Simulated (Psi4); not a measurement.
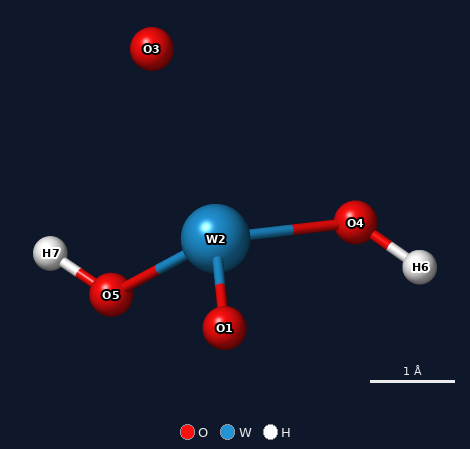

**Figure 1.** The structure (ball-and-stick view, seen at a tilt; atoms are numbered from 1 in the order of the input). Sticks mark near contacts. Bond lengths as drawn: H–O 0.96 Å and O–W 1.70 to 1.88 Å.

## WH2O4: single-point calculation

WH2O4, computed with wB97M-V/def2-SVP, RKS, core potentials def2 (Psi4 1.11).

A bond length was changed on purpose from its optimised value.

## The input (calc.py)
```python
import psi4

psi4.set_memory(2200000000)
psi4.set_num_threads(1)
psi4.set_output_file('psi4.out', False)

with open('h2o4w.xyz') as f:
    atoms = ''.join(f.readlines()[2:])
molecule = psi4.geometry('0 1\n' + atoms + 'symmetry c1')

options = {'puream': True, 'e_convergence': 1e-09, 'd_convergence': 1e-08, 'scf_type': 'pk', 'dft_radial_points': 99, 'dft_spherical_points': 590}
psi4.set_options(options)

E = psi4.energy("wb97m-v/def2-SVP")
print(f'wb97m-v/def2-SVP energy: {E:.10f} Eh')
```

## File h2o4w.xyz
```
7
H2O4W
O     -1.862011     1.110565    -0.586837
W     -0.530981     0.053115    -0.464917
O      0.838560     0.682730     1.599940
O     -1.135511    -1.717685    -0.270787
O      0.524389     0.231205    -2.011967
H     -2.045461    -2.003185    -0.378397
H      1.471879     0.383995    -2.016827
```

Command:
```bash
python calc.py
```

## Log
```
Psi4 1.11 release

   => Loading Basis Set <=

    Name: DEF2-SVP
    Role: ORBITAL
    Keyword: BASIS

    !!!  WARNING: ECP capability is in beta. Please check occupations closely.  !!!

         ---------------------------------------------------------
                                   SCF
                              RKS Reference
                        1 Threads,   2098 MiB Core
         ---------------------------------------------------------

  ==> Geometry <==

    Molecular point group: c1
    Full point group: C1

    Geometry (in Angstrom), charge = 0, multiplicity = 1:

       Center              X                  Y                   Z               Mass
    ------------   -----------------  -----------------  -----------------  -----------------
         O           -1.364314473778     1.058369082834    -0.153768508032    15.994914619570
         W           -0.033284473778     0.000919082834    -0.031848508032   183.950930920000
         O            1.336256526222     0.630534082834     2.033008491968    15.994914619570
         O           -0.637814473778    -1.769880917166     0.162281491968    15.994914619570
         O            1.022085526222     0.179009082834    -1.578898508032    15.994914619570
         H           -1.547764473778    -2.055380917166     0.054671491968     1.007825032230
         H            1.969575526222     0.331799082834    -1.583758508032     1.007825032230

  Running in c1 symmetry.

  Rotational constants: A =      0.10975  B =      0.08839  C =      0.08052 [cm^-1]
  Rotational constants: A =   3290.25983  B =   2649.83789  C =   2413.98504 [MHz]
  Nuclear repulsion =  204.921491020920143

  Charge       = 0
  Multiplicity = 1
  Electrons    = 48
  Nalpha       = 24
  Nbeta        = 24

  ==> Algorithm <==

  SCF Algorithm Type is PK.
  DIIS enabled.
  MOM disabled.
  Fractional occupation disabled.
  Guess Type is SAD.
  Energy threshold   = 1.00e-09
  Density threshold  = 1.00e-08
  Integral threshold = 1.00e-12

  ==> Primary Basis <==

  Basis Set: DEF2-SVP
    Blend: DEF2-SVP
    Number of shells: 42
    Number of basis functions: 98
    Number of Cartesian functions: 107
    Spherical Harmonics?: true
    Max angular momentum: 3

  Core potential: DEF2-SVP
    Number of shells: 4
    Number of ECP primitives: 10
    Number of ECP core electrons: 60
    Max angular momentum: 3

  ==> DFT Potential <==

   => LibXC <=

    Version 7.1.2

   => Composite Functional: WB97M-V <=

    wB97M-V Hyb-GGA Exchange-Correlation Functional

    Deriv               =              1
    GGA                 =           TRUE
    Meta                =           TRUE

    Exchange Hybrid     =           TRUE
    MP2 Hybrid          =          FALSE

   => Exchange-Correlation Functionals <=

    1.0000   wB97M-V exchange-correlation functional

   => Exact (HF) Exchange <=

    0.8500            HF,LR [omega = 0.3000]
    0.1500               HF

   => LibXC Density Thresholds  <==

    XC_HYB_MGGA_XC_WB97M_V:  1.00E-13

   => VV10 Non-Local Parameters <=

    VV10 B              =     6.0000E+00
    VV10 C              =     1.0000E-02

   => Molecular Quadrature <=

    Radial Scheme          =       TREUTLER
    Pruning Scheme         =           NONE
    Nuclear Scheme         =       TREUTLER

    Blocking Scheme        =         OCTREE
    BS radius alpha        =              1
    Pruning alpha          =              1
    Radial Points          =             99
    Spherical Points       =            590
    Total Points           =         393809
    Total Blocks           =           2869
    Max Points             =            256
    Max Functions          =             95
    Weights Tolerance      =       1.00E-15

  ==> Integral Setup <==

  Using in-core PK algorithm.
   Calculation information:
      Number of atoms:                   7
      Number of AO shells:              42
      Number of primitives:             77
      Number of atomic orbitals:       107
      Number of basis functions:        98

      Integral cutoff                 1.00e-12
      Number of threads:                 1

  Performing in-core PK
  Using 35305578 doubles for integral storage.
  We computed 342396 shell quartets total.
  Whereas there are 408156 unique shell quartets.

  Computing range-separated integrals for PK
  We computed 342396 wK shell quartets total.
  Whereas there are 408156 wK unique shell quartets.

  ==> DiskJK: Disk-Based J/K Matrices <==

    J tasked:                  Yes
    K tasked:                  Yes
    wK tasked:                 Yes
    Omega:               3.000E-01
    Memory [MiB]:              703
    Schwarz Cutoff:          1E-12

  Cached 33.4% of DFT collocation blocks in 0.635 [GiB].

  Minimum eigenvalue in the overlap matrix is 1.0301444173E-02.
  Reciprocal condition number of the overlap matrix is 2.4136247786E-03.
    Using symmetric orthogonalization.

  ==> Pre-Iterations <==

  SCF Guess: Superposition of Atomic Densities via on-the-fly atomic UHF (no occupation information).

   -------------------------
    Irrep   Nso     Nmo
   -------------------------
     A         98      98
   -------------------------
    Total      98      98
   -------------------------

  ==> Iterations <==

                        Total Energy        Delta E     RMS |[F,P]|

   @RKS iter SAD:  -366.80595283388647   -3.66806e+02   0.00000e+00
   @RKS iter   1:  -367.34277453335164   -5.36822e-01   1.64042e-02 DIIS/ADIIS
   @RKS iter   2:  -356.08286920626665    1.12599e+01   4.00300e-02 DIIS/ADIIS
   @RKS iter   3:  -368.37223694173804   -1.22894e+01   8.55002e-03 DIIS/ADIIS
   @RKS iter   4:  -366.49863436248006    1.87360e+00   2.26791e-02 DIIS/ADIIS
   @RKS iter   5:  -368.66016432146364   -2.16153e+00   3.77416e-03 DIIS/ADIIS
   @RKS iter   6:  -368.69042637110653   -3.02620e-02   2.44717e-03 DIIS/ADIIS
   @RKS iter   7:  -368.71219639190940   -2.17700e-02   1.01743e-03 DIIS/ADIIS
   @RKS iter   8:  -368.71554446362370   -3.34807e-03   6.81431e-04 DIIS/ADIIS
   @RKS iter   9:  -368.71817863825902   -2.63417e-03   1.19173e-04 DIIS/ADIIS
   @RKS iter  10:  -368.71833964991231   -1.61012e-04   9.09897e-05 DIIS
   @RKS iter  11:  -368.71844346233217   -1.03812e-04   6.36207e-05 DIIS
   @RKS iter  12:  -368.71860071223534   -1.57250e-04   2.41155e-05 DIIS
   @RKS iter  13:  -368.71866736323034   -6.66510e-05   9.57905e-06 DIIS
   @RKS iter  14:  -368.71867407741331   -6.71418e-06   9.14475e-06 DIIS
   @RKS iter  15:  -368.71867666807736   -2.59066e-06   2.32063e-06 DIIS
   @RKS iter  16:  -368.71867686025365   -1.92176e-07   1.60818e-06 DIIS
   @RKS iter  17:  -368.71867691886990   -5.86163e-08   8.80301e-07 DIIS
   @RKS iter  18:  -368.71867697120308   -5.23332e-08   5.57922e-07 DIIS
   @RKS iter  19:  -368.71867699104638   -1.98433e-08   4.29851e-07 DIIS
   @RKS iter  20:  -368.71867699656201   -5.51563e-09   3.02341e-07 DIIS
   @RKS iter  21:  -368.71867700593594   -9.37393e-09   1.12284e-07 DIIS
   @RKS iter  22:  -368.71867700721288   -1.27693e-09   7.86128e-08 DIIS
   @RKS iter  23:  -368.71867700749789   -2.85013e-10   4.80007e-08 DIIS
   @RKS iter  24:  -368.71867700764687   -1.48987e-10   4.11510e-08 DIIS
   @RKS iter  25:  -368.71867700772327   -7.63976e-11   2.36536e-08 DIIS
   @RKS iter  26:  -368.71867700778517   -6.19025e-11   1.56320e-08 DIIS
   @RKS iter  27:  -368.71867700780462   -1.94404e-11   1.20714e-08 DIIS
   @RKS iter  28:  -368.71867700780956   -4.94538e-12   8.17441e-09 DIIS
  Energy and wave function converged.

  ==> Post-Iterations <==

   Electrons on quadrature grid:
      Ntotal   =   48.0000007849 ; deviation = 7.849e-07

    Orbital Energies [Eh]
    ---------------------

    Doubly Occupied:

       1A    -19.427938     2A    -19.417919     3A    -19.416754
       4A    -19.318031     5A     -3.257167     6A     -1.907619
       7A     -1.898000     8A     -1.875900     9A     -1.168955
      10A     -1.157049    11A     -1.081152    12A     -0.911354
      13A     -0.695516    14A     -0.684177    15A     -0.576352
      16A     -0.568095    17A     -0.548502    18A     -0.524715
      19A     -0.514152    20A     -0.496997    21A     -0.480870
      22A     -0.358051    23A     -0.327990    24A     -0.326119

    Virtual:

      25A     -0.053446    26A     -0.039762    27A     -0.011064
      28A      0.023401    29A      0.032515    30A      0.045286
      31A      0.064490    32A      0.097301    33A      0.106662
      34A      0.161198    35A      0.190975    36A      0.239685
      37A      0.335699    38A      0.346203    39A      0.350296
      40A      0.355771    41A      0.363455    42A      0.623538
      43A      0.669815    44A      0.709021    45A      0.784829
      46A      0.796212    47A      0.945202    48A      0.950262
      49A      0.976010    50A      0.992595    51A      1.015045
      52A      1.035436    53A      1.051578    54A      1.085250
      55A      1.132781    56A      1.148714    57A      1.155301
      58A      1.167258    59A      1.215805    60A      1.228638
      61A      1.243615    62A      1.276560    63A      1.316312
      64A      1.327556    65A      1.353152    66A      1.383344
      67A      1.418993    68A      1.503682    69A      1.533532
      70A      1.563444    71A      1.579202    72A      1.614188
      73A      1.812134    74A      1.888164    75A      2.270392
      76A      2.281213    77A      2.687230    78A      2.697365
      79A      2.708497    80A      2.778859    81A      2.818434
      82A      2.823856    83A      2.831187    84A      2.833412
      85A      2.840308    86A      2.859002    87A      2.878109
      88A      2.914990    89A      2.968253    90A      2.994023
      91A      3.018527    92A      3.153654    93A      3.182867
      94A      3.364445    95A      3.723345    96A      3.731982
      97A     67.988475    98A    575.824690

    Final Occupation by Irrep:
              A
    DOCC [    24 ]
    NA   [    24 ]
    NB   [    24 ]

  @RKS Final Energy:  -368.71867700780956

   => Energetics <=

    Nuclear Repulsion Energy =            204.9214910209201435
    One-Electron Energy =                -934.8711854082841910
    Two-Electron Energy =                 390.9956399254917869
    DFT Exchange-Correlation Energy =     -29.9536825688685724
    Empirical Dispersion Energy =           0.0000000000000000
    VV10 Nonlocal Energy =                  0.1890600229312280
    Total Energy =                       -368.7186770078095606

Computation Completed

Properties will be evaluated at   0.000000,   0.000000,   0.000000 [a0]

Properties computed using the SCF density matrix

 Multipole Moments:

 ------------------------------------------------------------------------------------
     Multipole            Electronic (a.u.)      Nuclear  (a.u.)        Total (a.u.)
 ------------------------------------------------------------------------------------

 L = 1.  Multiply by 2.5417464519 to convert [e a0] to [Debye]
 Dipole X            :         -5.8384894            5.3016895           -0.5367999
 Dipole Y            :          0.5668542           -1.7507633           -1.1839090
 Dipole Z            :         -5.0289641            3.2617006           -1.7672636
 Magnitude           :                                                    2.1938585

 ------------------------------------------------------------------------------------

	total time  =        153 seconds =       2.55 minutes
```

## Standard output
```
wb97m-v/def2-SVP energy: -368.7186770078 Eh
```

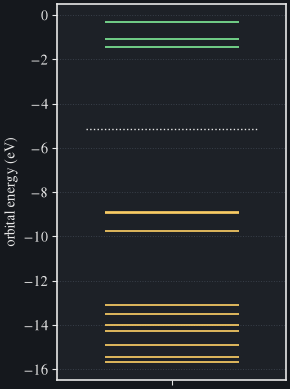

**Figure 2.** Orbital energies near the frontier; the dotted line parts filled from empty levels, and levels within 0.02 eV of each other stand side by side. Highest filled −8.87 eV, lowest empty −1.45 eV, 7.42 eV apart.

## Summary

```json
{"quantity": "outcome", "value": "converged"}
{"quantity": "total energy", "value": "−368.718677 hartree"}
{"quantity": "basis functions", "value": "98"}
{"quantity": "HOMO", "value": "−8.87 eV"}
{"quantity": "LUMO", "value": "−1.45 eV"}
{"quantity": "dipole moment", "value": "5.58 D"}
{"quantity": "hardware", "value": "1 thread of AMD EPYC (Zen 5), 32 GiB of memory available, shared host"}
{"quantity": "wall time", "value": "2.6 min"}
{"quantity": "peak memory", "value": "1.2 GiB"}
```
